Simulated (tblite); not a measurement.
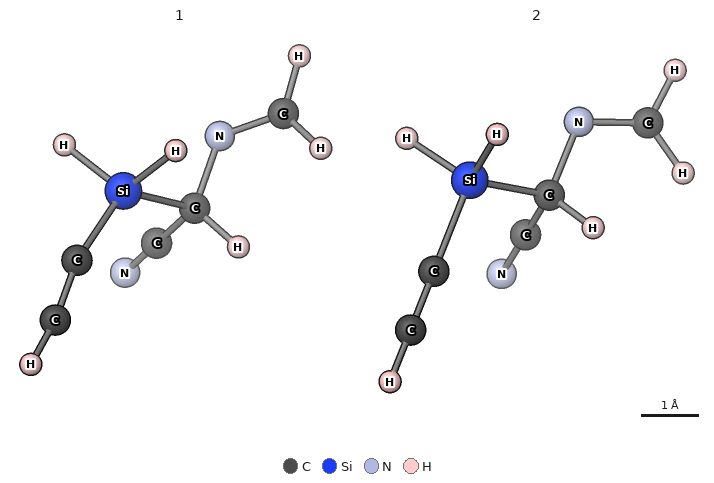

Two geometries of C$_{5}$H$_{6}$N$_{2}$Si (charge −1, multiplicity 2), drawn at one scale. One is the start of a relaxation, the other its converged end. Style: ball-and-stick. Shown from a free direction.

Method: tblite 0.8.0, GFN2-xTB geometry optimisation, gas phase. 

Question: Which one is relaxed?

Answer: Structure 1 is the relaxed one. An H atom moves most after the best rigid fit: 1.16 Å. By element the largest moves are H 1.16 Å, C 0.56 Å, N 0.48 Å, Si 0.34 Å. Among the contacts that change: C–N 1.466 → 1.153 Å, C–Si 1.908 → 2.024 Å, C–N 1.474 → 1.403 Å, C–C 1.460 → 1.415 Å. Bond angles that change, for instance: C–C–Si 179.0° → 161.7°, C–Si–C 111.5° → 128.6°, C–Si–H 109.5° → 97.9°. Among other motions, groups turn about C–N by about 55°. Over 104 geometry steps the energy falls by 3.141 eV. The run took 0.62 s on 1 thread of Arm Neoverse V2, on a shared host.
